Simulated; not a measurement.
# SnH2 (fluorite type): Wannier runs under varied settings

Which of these Wannier inputs for SnH2 (fluorite type) end well? Each is run as it stands.

Method: plane waves, PAW; the settings change from run to run, as each input shows.

4 further runs of the same task are left out: 4 that didn't finish.

**1. The starting structure**

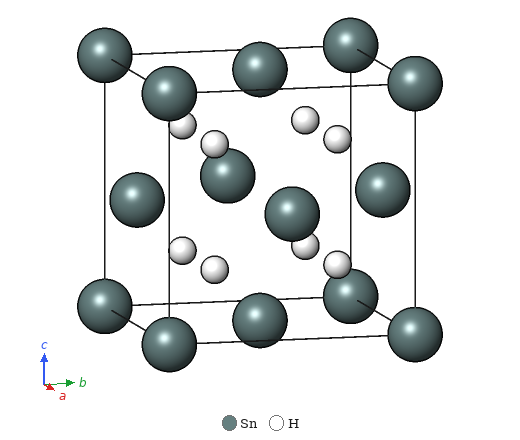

Start, viewed slightly off an axis; tin teal, hydrogen white. Atoms on the faces are drawn again on the opposite ones. The cell drawn here is the conventional one.

Coordinates:

```
Sn H
1.0
     0.00000    2.65451    2.65451
     2.65451    0.00000    2.65451
     2.65451    2.65451    0.00000
Sn H
1 2
Direct
  0.00000 0.00000 0.00000
  0.25000 0.25000 0.25000
  0.75000 0.75000 0.75000
```

The cell was relaxed beforehand with r2SCAN; those runs aren't shown. No run includes spin-orbit coupling, which matters for Sn.

**2. Input 1**

Input file input.yaml:

```yaml
crystal:
  lattice:
    - [0.0, 2.6545080103, 2.6545080103]
    - [2.6545080103, 0.0, 2.6545080103]
    - [2.6545080103, 2.6545080103, 0.0]
  atoms:
    - { symbol: Sn, position: [0.0, 0.0, 0.0] }
    - { symbol: H, position: [0.25, 0.25, 0.25] }
    - { symbol: H, position: [0.75, 0.75, 0.75] }
kpoints:
  mp_grid: { grid: [6, 6, 6] }
  band_path:
    path:
      - [[0.0, 0.0, 0.0], [0.5, -1.115718994473e-34, 0.5], [0.625, 0.25, 0.625]]
      - [[0.375, 0.375, 0.75], [0.0, 0.0, 0.0], [0.5, 0.5, 0.5], [0.5, 0.25, 0.75], [0.5, -1.115718994473e-34, 0.5]]
    npoints: 10
hamiltonian:
  xc: r2scan
scf:
  occupations: { method: fermi_dirac, width: 0.02 }
  n_extra_bands: 6
output:
  forces: false
  stress: false
  eigenvalues: true
  wannier:
    kmesh: [6, 6, 6]
    projections: [{ species: Sn, l: s, shell: 5 }]
    minimise: true
    write_hr: true
    conv_tol: 1.0e-08
    max_iter: 3000
    disentanglement: { window: [3.02, 25.02], frozen_window: [6.02, 13.82] }
```

Launch:

```console
> dft run input.yaml --threads 4 --pin off --max-ram 3686MiB --backend cpu --events-out ev --progress --plain --runs-dir out
```

What it wrote:

```text
Warning: RAYON_NUM_THREADS=4 ignored (pool sized by the plan → 4); use --threads N
scf.n_extra_bands = 6 over 8 filled bands (N_el = 16.0): the run solves 14 bands
Engine: dft, aarch64-unknown-linux-gnu
Pseudopotentials: kind: paw
Pseudopotential: Sn, paw, valence charge 14, recommended cutoff 500 eV (meta_gga), Sn.paw
Pseudopotential: H, paw, valence charge 1, recommended cutoff 500 eV (meta_gga), H.paw
Functional definition: r2SCAN
  parameter k0 = 0.174
  parameter k1 = 0.065
  parameter a1 = 4.9479
  exchange = r2scan_x(k0 = k0, k1 = k1, a1 = a1)
  correlation = r2scan_c
Crystal: 3 atoms, lattice volume = 37.410 Å³
Basis set: ecut = 500 eV, 941 PW (Γ), exchange–correlation on 120×120×120 points (64 copies of the dense FFT grid, shifted against one another)
Bands: 14, of which v1, the nominal top of the filled ones, is band 8 counted from 1 (7 counted from 0)
Symmetry: 48 space group operations
Space group: Fm-3m (ITA 225), of the structure as read, at distance tolerance 3.3e-5 Å
k-points: 16 of 216
Non-local potential: Sn, projectors of the file, l = 0: 2, l = 1: 2, l = 2: 2, l = 3: 2
Non-local potential: H, projectors of the file, l = 0: 2, l = 1: 1
PAW form: soft (Blöchl's): semilocal exchange-correlation on the pseudo side does not see the compensation charge
PAW frozen core: Sn, regenerated for the run's functional (the file was generated under x = pbe(κ = 0.804, μ = 0.2195149727645171), c = pbe(β = 0.06672455060314922))
PAW one-centre angular grid: Sn, 590 points (default); XC on 249 of its mesh's 2787 points in the sphere
PAW one-centre angular grid: H, 302 points (default); XC on 160 Gauss nodes
Initial density: superposition of atomic densities (neutral atoms: chi_scale 0, normalization atom), corrected by the library's trained network
Initial wavefunctions: pseudopotential atomic-orbital guess
Functional: x = r2scan, c = r2scan; τ floored in thin density (d = 2e-4 eV/Å³)
SCF iter   1: F=—  HF=-6068.765297 eV  |F-HF|=—  |Δ(HF+E_count)|=         —  Δρ=4.38e-3  dr2=4.24e-3  dr2_τ=1.61e-3  ethr=1.77e-3  ⟨swp⟩=6.2  Hψ=1240  notcnv=0
preconditioner: auto → none  [insulator: Δε(μ)=0.428 eV  Ē_g=23.495 eV  σ=0.020 eV  W_gap=0.62  n_scr=14 (ndim 8)  ℏωp=24.3 eV  f_vac=0.005  D(μ)=2.60/eV (n_scr^D=26)  ε∞_Penn≈2.1]
SCF iter   2: F=—  HF=-6068.786244 eV  |F-HF|=—  |Δ(HF+E_count)|=   2.09e-2  Δρ=2.02e-3  dr2=1.57e-3  dr2_τ=2.14e-5  ethr=2.65e-5  ⟨swp⟩=3.0  Hψ=596  notcnv=0  defer=30
SCF iter   3: F=—  HF=-6068.786289 eV  |F-HF|=—  |Δ(HF+E_count)|=   4.51e-5  Δρ=5.04e-4  dr2=5.85e-5  dr2_τ=1.62e-6  ethr=9.81e-6  ⟨swp⟩=2.0  Hψ=302  notcnv=0  defer=30
SCF iter   4: F=—  HF=-6068.786295 eV  |F-HF|=—  |Δ(HF+E_count)|=   5.80e-6  Δρ=1.90e-4  dr2=8.10e-6  dr2_τ=2.81e-7  ethr=3.66e-7  ⟨swp⟩=2.0  Hψ=317  notcnv=0  defer=30
SCF iter   5: F=—  HF=-6068.786294 eV  |F-HF|=—  |Δ(HF+E_count)|=   4.38e-7  Δρ=2.90e-5  dr2=3.10e-7  dr2_τ=4.87e-9  ethr=5.07e-8  ⟨swp⟩=2.0  Hψ=241  notcnv=0  defer=30
SCF iter   6: F=-6068.786294 eV  HF=-6068.786294 eV  |F-HF|=1.48e-9  |Δ(HF+E_count)|=   1.20e-7  Δρ=3.33e-6  dr2=4.13e-9  dr2_τ=3.33e-11  ethr=6.25e-10  ⟨swp⟩=6.5  Hψ=867  notcnv=0
SCF 1 converged in 6 iterations: F = -6068.786294 eV  dr2 = 4.13e-9
NSCF: frozen V_eff on 62 k-points
NSCF: frozen V_eff on 19 k-points
the Wannier pass solved 19 of the 216 points of its mesh, and has the states at the others by symmetry: states obtained by the crystal's operations at points that were solved too leave a residual of 5.23e-13 eV (read by the count's bands and the next), within 4.17e-6 eV
NSCF: frozen V_eff on 19 k-points
the Wannier pass solved 19 of the 216 points of its mesh, and has the states at the others by symmetry: states obtained by the crystal's operations at points that were solved too leave a residual of 2.30e-13 eV (read by the count's bands and the next), within 4.17e-6 eV
NSCF: frozen V_eff on 19 k-points
the Wannier pass solved 19 of the 216 points of its mesh, and has the states at the others by symmetry: states obtained by the crystal's operations at points that were solved too leave a residual of 3.33e-13 eV (read by the count's bands and the next), within 4.17e-6 eV
SCF converged after 6 iterations
Free energy (F): -6068.786294 eV
Harris-Foulkes:  -6068.786294 eV  (|F-HF|=1.48e-9)
Internal energy: -6068.783354 eV  (E = F + TS)
E sigma→0 (E₀):  -6068.784824 eV
Entropy (-TS):   -0.002940 eV (-0.980 meV/atom)
Fermi energy:    8.255803 eV
--- Per-component energies (eV) ---
  E_band       = -127.186163
  E_kinetic    = 211.400869
  E_local      = -984.278044  (includes V_loc(G=0)·N_el)
  E_nonlocal   = -30.681409
  E_hartree    = 579.222999
  E_xc         = -393.166902
  E_vxc        = -129.816770  (∫ρ·V_xc dr)
  E_paw        = -4157.040458  (= ΣΔE_a)
  E_vpaw       = -359.942986  (= ΣTr[D̂ρ^β])
  E_aug_tail   = -0.000763  (compensation charges beyond the density's cutoff)
  E_vtau       = 7.686115  (kinetic-family band-sum trace: ∫τ·v_τ [+ j·A + Jᵃ·Aᵃ] dr)
  E_ewald      = -1294.974967
  E_core_change = 0.735320  (= ΣΔE_core)
  E_smearing   = -0.002940  (= −TS)
  E_closure    = -0.000000  (closes the sum)
  Σ components = -6068.786294   (vs F -6068.786294, Δ=0.00e0)
--- Band table (eV; the first three rows and the last of 16) ---
  k-point 0: bands = ["-14.4217", "-14.4217", "-14.4217", "-14.3926", "-14.3926", "-3.9463", "6.9969", "13.0169", "13.0169", "13.0169", "13.8229", "16.5958", "16.5958", "16.5958"]
  k-point 1: bands = ["-14.4249", "-14.4149", "-14.4149", "-14.3904", "-14.3904", "-3.4904", "6.2977", "9.9655", "12.4064", "12.4064", "14.0665", "17.4094", "17.4094", "18.7497"]
  k-point 2: bands = ["-14.4323", "-14.4153", "-14.4153", "-14.3719", "-14.3719", "-2.1401", "3.5365", "8.8512", "11.6408", "11.6408", "12.9310", "16.8113", "16.8113", "20.3203"]
  k-point 15: bands = ["-14.4481", "-14.4158", "-14.3838", "-14.3748", "-14.3506", "1.6178", "2.0338", "3.4373", "7.5991", "11.5069", "15.1061", "15.9638", "20.7930", "23.9732"]
WARN: one of the run's output files is refused, and neither it nor the files that depend on it are written in full: <dir> frozen window holds 4 > num_wann = 1 bands at ik = 0 (ik counts from 0, the k-points of the .win, .mmn and .eig files from 1)
Error: frozen window holds 4 > num_wann = 1 bands at ik = 0 (ik counts from 0, the k-points of the .win, .mmn and .eig files from 1)
```

It took 2.8 s on 4 threads of Arm Neoverse V1, shared host; peak memory 0.44 GiB.

Diagnosis: The run stopped with an error. The frozen window holds more states than there are functions. Fix: project on all shells that make up the frozen bands, or narrow the frozen window.

**3. Input 2**

Changes to input.yaml since step 2:

```diff
@@ -17,3 +17,3 @@
 hamiltonian:
-  xc: r2scan
+  xc: pbe
 scf:
@@ -27,3 +27,3 @@
     kmesh: [6, 6, 6]
-    projections: [{ species: Sn, l: s, shell: 5 }]
+    projections: [{ species: Sn, l: f }]
     minimise: true
@@ -31,3 +31,2 @@
     conv_tol: 1.0e-08
-    max_iter: 3000
-    disentanglement: { window: [3.02, 25.02], frozen_window: [6.02, 13.82] }
+    max_iter: 1000
```

Launch:

```console
> dft run input.yaml --threads 4 --pin off --max-ram 3686MiB --backend cpu --events-out ev --progress --plain --runs-dir out
```

What it wrote:

```text
Error: inconsistent input (output.wannier.projections): the file of Sn doesn't list 4f, and it can't be added: PBE doesn't bind the shell 4f of the free atom, whose level lies at +1.05 eV. Type an atom or ion with it (hamiltonian.pseudopotentials.projection_atoms), take another file or name another shell
```

Wall time 0.08 s (4 threads of Arm Neoverse V1, shared host); peak memory 0.075 GiB.

Diagnosis: Refused before any calculation. F orbitals are asked of an element that binds none here. Cure: project on valence shells.

**4. Summary**

| input | settings | ended | fault | time |
| --- | --- | --- | --- | --- |
| 1 | r2SCAN, 1 functions, 6×6×6, window 3.02 to 25.02 eV, frozen 6.02 to 13.82 eV | stopped by an error | the frozen window holds more states than there are functions | 2.8 s |
| 2 | PBE, 7 functions, 6×6×6 | refused | f orbitals are asked of an element that binds none here | 0.08 s |

In words: 1 stopped by an error, 1 refused. No run passed without a fault or warning, so no result is quoted.
